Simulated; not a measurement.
# The crystal structure of TiC

TiC, hexagonal, space group P6₃/mmc (No. 194), a = 3.127 Å and c = 4.667 Å. Cell and atoms were relaxed with PBEsol.

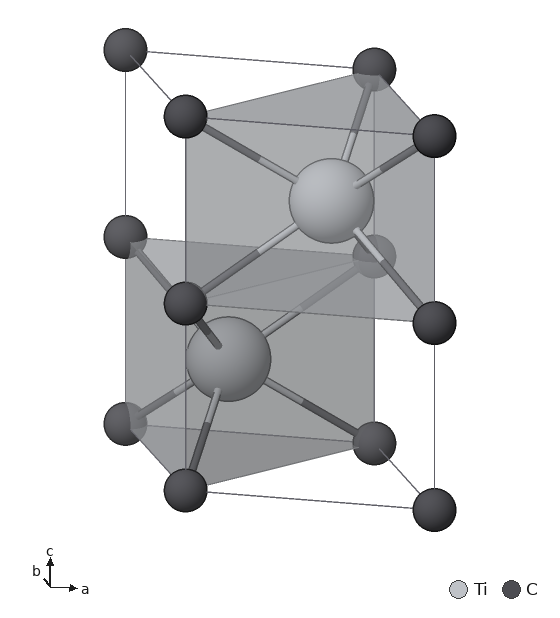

The Ti atoms sit inside the shaded polyhedra. Thin lines mark the conventional cell.

Each Ti has six C neighbours, 2.15 Å away, at the corners of a trigonal prism. The TiC₆ trigonal prisms share edges and corners with one another. Each C is bound to six Ti. Taken together, the bonds run through the whole crystal in three dimensions.

With 2 formula units in a cell of 39.5 Å³ the density is 5.03 g/cm³. This arrangement was built for the calculation; it isn't taken from a measured crystal.

Cost of the run (cell relaxation, PBEsol, TiC, 4 atoms, k-mesh 14×14×8, cutoff 420 eV): 1.9 min of wall time on 4 threads of Arm Neoverse V1, shared host.
